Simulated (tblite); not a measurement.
Run report: CH6Cl2Si2, geometry relaxation

The run: geometry relaxation of CH6Cl2Si2, SMILES C[Si]([SiH3])(Cl)Cl. Method and program: GFN2-xTB geometry optimisation, gas phase (tblite 0.8.0).

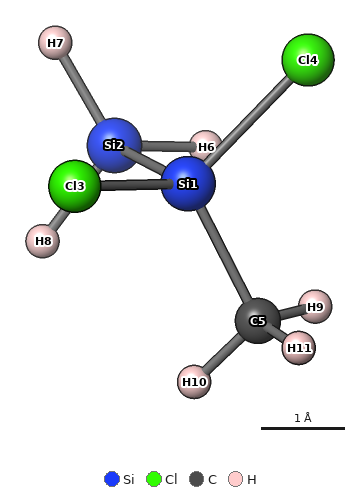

*The structure as given in the input (ball-and-stick view, seen at a tilt; atoms are numbered from 1 in the order of the input).*

Bond lengths as drawn: Cl–Si 2.04 to 2.11 Å, C–H 1.10 to 1.14 Å, C–Si 1.88 Å, H–Si 1.44 to 1.48 Å and Si–Si 2.27 Å.

Input file
```
{"job": {"kind": "relax", "xc": "GFN2-xTB", "basis": "xTB"}, "charge": 0, "multiplicity": 1}
Si     0.368640     0.796131    -0.085479
Si    -1.730987    -0.057167    -0.023338
Cl     0.705122     2.259097     1.299589
Cl     0.610157     1.537947    -2.046585
C      1.489917    -0.687090     0.169923
H     -1.799802    -1.083173    -1.063436
H     -2.718165     0.974530    -0.175392
H     -1.822162    -0.748287     1.283975
H      1.171627    -1.396303    -0.640211
H      1.177982    -1.203116     1.137729
H      2.553637    -0.397942     0.140948
```

The first line tells a small driver script what to run in tblite; the rest is the geometry in Å.

Hardware: 1 CPU thread, shared host.

Launch command:
```bash
OMP_NUM_THREADS=1 python <driver script> task.json out
```

Output
```
step      E/eV     max force
  0    -484.94063    1.594
  1    -485.03768    0.858
  2    -485.10657    0.927
  3    -485.13263    0.620
  4    -485.16160    0.358
  5    -485.17217    0.422
  6    -485.19716    0.529
  7    -485.21282    0.439
  8    -485.23010    0.496
  9    -485.24153    0.366
 10    -485.25032    0.237
 11    -485.25526    0.185
 12    -485.25816    0.193
 13    -485.26086    0.175
 14    -485.26334    0.139
 15    -485.26536    0.163
 16    -485.26709    0.118
 17    -485.26865    0.103
 18    -485.27044    0.139
 19    -485.27250    0.138
 20    -485.27420    0.097
 21    -485.27555    0.102
 22    -485.27706    0.104
 23    -485.27906    0.161
 24    -485.28145    0.170
 25    -485.28354    0.120
 26    -485.28478    0.093
 27    -485.28557    0.090
 28    -485.28663    0.144
 29    -485.28830    0.163
 30    -485.29021    0.117
 31    -485.29148    0.091
 32    -485.29210    0.064
 33    -485.29255    0.084
 34    -485.29298    0.074
 35    -485.29347    0.082
 36    -485.29394    0.081
 37    -485.29430    0.056
 38    -485.29458    0.047
 39    -485.29486    0.051
 40    -485.29513    0.060
 41    -485.29533    0.053
 42    -485.29543    0.027
 43    -485.29547    0.013
 44    -485.29548    0.017
 45    -485.29551    0.019
 46    -485.29555    0.025
 47    -485.29560    0.024
 48    -485.29564    0.013
 49    -485.29566    0.012
 50    -485.29567    0.011
 51    -485.29569    0.014
 52    -485.29572    0.018
 53    -485.29575    0.017
 54    -485.29577    0.012
 55    -485.29578    0.009
 56    -485.29579    0.007
```

Trajectory as extended XYZ (Å, eV, eV/Å), 9 of the 29 frames kept, from step=0 to step=56
```
11
Properties=species:S:1:pos:R:3:forces:R:3 step=0 energy=-484.94063
Si    0.3686    0.7961   -0.0855   -0.0570   0.9410  -0.5190
Si   -1.7310   -0.0572   -0.0233   -0.0230  -0.5410   0.4090
Cl    0.7051    2.2591    1.2996    0.1350  -0.0940  -0.2360
Cl    0.6102    1.5379   -2.0466    0.1700  -0.1210   0.6900
C     1.4899   -0.6871    0.1699   -0.5060  -0.9090   0.3440
H    -1.7998   -1.0832   -1.0634   -0.2260  -0.0010  -0.0130
H    -2.7182    0.9745   -0.1754   -0.5290   0.1710  -0.0400
H    -1.8222   -0.7483    1.2840   -0.2440   0.1080  -0.2470
H     1.1716   -1.3963   -0.6402    0.9440   0.4820   0.6790
H     1.1780   -1.2031    1.1377    0.8700   0.7080  -1.1330
H     2.5536   -0.3979    0.1409   -0.5330  -0.7440   0.0650
11
Properties=species:S:1:pos:R:3:forces:R:3 step=8 energy=-485.23010
Si    0.3304    0.8243   -0.1075    0.4310  -0.1050  -0.2220
Si   -1.7901   -0.0662    0.0002    0.0030  -0.0580   0.0770
Cl    0.7782    2.2823    1.2474    0.0040  -0.0860  -0.0810
Cl    0.7227    1.5907   -1.9787    0.0040  -0.0280   0.2190
C     1.4927   -0.6816    0.1471    0.0960   0.0200   0.0380
H    -1.8999   -1.0761   -1.0521   -0.0980  -0.0280  -0.0260
H    -2.8442    0.9212   -0.1682   -0.1830   0.0400   0.0130
H    -1.9363   -0.7572    1.2860   -0.1000   0.0380  -0.0330
H     1.3208   -1.4222   -0.6347   -0.0810   0.0490   0.1630
H     1.2682   -1.1319    1.1128   -0.0160  -0.1010  -0.1110
H     2.5637   -0.4887    0.1454   -0.0590   0.2590  -0.0380
11
Properties=species:S:1:pos:R:3:forces:R:3 step=14 energy=-485.26334
Si    0.3541    0.7976   -0.1310   -0.0710   0.0050   0.0380
Si   -1.8033   -0.0547    0.0018   -0.0750  -0.1090   0.0390
Cl    0.8036    2.2636    1.2152   -0.0100  -0.0380   0.0440
Cl    0.7708    1.6149   -1.9481    0.0250   0.0060  -0.0960
C     1.5205   -0.6804    0.1486    0.0020  -0.1320   0.0440
H    -1.9576   -1.0726   -1.0458   -0.0170   0.0350   0.0220
H    -2.9030    0.8958   -0.1568    0.0190   0.0450   0.0090
H    -1.9978   -0.7500    1.2849    0.0180   0.0880  -0.0840
H     1.3450   -1.4350   -0.6146    0.0600   0.0150  -0.0160
H     1.2929   -1.1452    1.1056    0.0900   0.0170   0.0050
H     2.5807   -0.4391    0.1379   -0.0410   0.0690  -0.0050
11
Properties=species:S:1:pos:R:3:forces:R:3 step=20 energy=-485.27420
Si    0.3411    0.7755   -0.1413   -0.0780  -0.0210   0.0350
Si   -1.8302   -0.0569   -0.0065    0.0410   0.0830  -0.0300
Cl    0.8028    2.2250    1.2250   -0.0410  -0.0480   0.0010
Cl    0.7938    1.6080   -1.9568   -0.0230  -0.0720   0.0550
C     1.5255   -0.6905    0.1548    0.0500   0.0420  -0.0280
H    -1.9971   -1.0709   -1.0490   -0.0400  -0.0190  -0.0230
H    -2.9146    0.9135   -0.1470    0.0110   0.0440  -0.0240
H    -2.0198   -0.7217    1.2822   -0.0040  -0.0270   0.0540
H     1.3883   -1.4460   -0.6139    0.0280  -0.0180   0.0240
H     1.3505   -1.1616    1.1191   -0.0350   0.0420  -0.0450
H     2.5656   -0.3799    0.1312    0.0900  -0.0040  -0.0180
11
Properties=species:S:1:pos:R:3:forces:R:3 step=28 energy=-485.28663
Si    0.3177    0.7250   -0.1380   -0.0050   0.0230  -0.0200
Si   -1.8726   -0.0484   -0.0160    0.1110   0.0900  -0.0200
Cl    0.7622    2.1534    1.2555   -0.0480   0.0090   0.0080
Cl    0.7964    1.5500   -1.9446   -0.0390   0.0160  -0.0310
C     1.5680   -0.6831    0.1450    0.0080  -0.0220   0.0170
H    -2.0760   -1.0604   -1.0514   -0.0490  -0.0310  -0.0320
H    -2.9115    0.9712   -0.1566    0.0050   0.0170  -0.0170
H    -2.0488   -0.6895    1.2840   -0.0630  -0.0580   0.0780
H     1.4692   -1.4606   -0.6062    0.0050  -0.0010  -0.0310
H     1.4102   -1.1455    1.1143    0.0380  -0.0170   0.0360
H     2.5913   -0.3174    0.1117    0.0370  -0.0280   0.0110
11
Properties=species:S:1:pos:R:3:forces:R:3 step=36 energy=-485.29394
Si    0.3241    0.6994   -0.1396   -0.0170  -0.0750  -0.0240
Si   -1.8787   -0.0432   -0.0135    0.0020   0.0190  -0.0180
Cl    0.7009    2.1246    1.2740    0.0090   0.0420  -0.0030
Cl    0.7651    1.5305   -1.9571   -0.0140   0.0040   0.0430
C     1.6082   -0.6841    0.1456    0.0010  -0.0050   0.0040
H    -2.1448   -1.0461   -1.0477    0.0110  -0.0030   0.0010
H    -2.8811    1.0146   -0.1716    0.0390  -0.0080   0.0140
H    -2.1019   -0.6810    1.2868   -0.0160   0.0050  -0.0050
H     1.5173   -1.4651   -0.6043    0.0110   0.0170  -0.0100
H     1.4684   -1.1491    1.1175    0.0030   0.0080   0.0090
H     2.6285   -0.3057    0.1077   -0.0280  -0.0040  -0.0120
11
Properties=species:S:1:pos:R:3:forces:R:3 step=42 energy=-485.29543
Si    0.3201    0.6799   -0.1365    0.0170   0.0160   0.0150
Si   -1.8837   -0.0463   -0.0162   -0.0130  -0.0100   0.0090
Cl    0.6854    2.1250    1.2657    0.0050  -0.0030  -0.0040
Cl    0.7512    1.5295   -1.9453   -0.0020  -0.0050  -0.0040
C     1.6193   -0.6881    0.1470   -0.0020   0.0010  -0.0040
H    -2.1593   -1.0467   -1.0507    0.0040   0.0090   0.0070
H    -2.8603    1.0339   -0.1693    0.0040   0.0000  -0.0090
H    -2.1256   -0.6744    1.2854   -0.0080  -0.0070  -0.0070
H     1.5355   -1.4673   -0.6052    0.0020  -0.0060   0.0010
H     1.4894   -1.1533    1.1201    0.0020  -0.0020  -0.0030
H     2.6341   -0.2976    0.1028   -0.0090   0.0080  -0.0010
11
Properties=species:S:1:pos:R:3:forces:R:3 step=48 energy=-485.29564
Si    0.3203    0.6790   -0.1323   -0.0120   0.0000  -0.0050
Si   -1.8851   -0.0465   -0.0133    0.0060   0.0010   0.0020
Cl    0.6877    2.1263    1.2659    0.0090  -0.0020   0.0010
Cl    0.7476    1.5253   -1.9445   -0.0040  -0.0050   0.0020
C     1.6202   -0.6887    0.1461    0.0020   0.0010   0.0060
H    -2.1604   -1.0438   -1.0497    0.0030  -0.0040  -0.0060
H    -2.8555    1.0376   -0.1736   -0.0060   0.0040   0.0000
H    -2.1353   -0.6788    1.2843   -0.0060  -0.0010   0.0010
H     1.5399   -1.4694   -0.6050   -0.0050   0.0090  -0.0040
H     1.4945   -1.1546    1.1192    0.0010  -0.0010   0.0060
H     2.6321   -0.2917    0.1007    0.0120  -0.0020  -0.0020
11
Properties=species:S:1:pos:R:3:forces:R:3 step=56 energy=-485.29579
Si    0.3190    0.6786   -0.1284   -0.0030   0.0010   0.0010
Si   -1.8870   -0.0468   -0.0117    0.0070   0.0010  -0.0020
Cl    0.6961    2.1265    1.2659    0.0010   0.0040   0.0040
Cl    0.7419    1.5193   -1.9445   -0.0050  -0.0020   0.0020
C     1.6214   -0.6870    0.1477    0.0010  -0.0030  -0.0020
H    -2.1562   -1.0426   -1.0515    0.0010  -0.0010  -0.0030
H    -2.8548    1.0395   -0.1761   -0.0050  -0.0010   0.0020
H    -2.1452   -0.6822    1.2829   -0.0010   0.0050  -0.0020
H     1.5383   -1.4649   -0.6059    0.0000  -0.0060  -0.0010
H     1.4989   -1.1553    1.1202    0.0010   0.0010   0.0000
H     2.6334   -0.2903    0.0991    0.0030   0.0010   0.0020
```

Summary

```csv
quantity,value
outcome,converged
total energy,−485.2958 eV
wall time,2.9 s
peak memory,0.18 GiB
```

Hardware: one thread of Intel Xeon Platinum 8259CL. The machine was shared with other jobs.
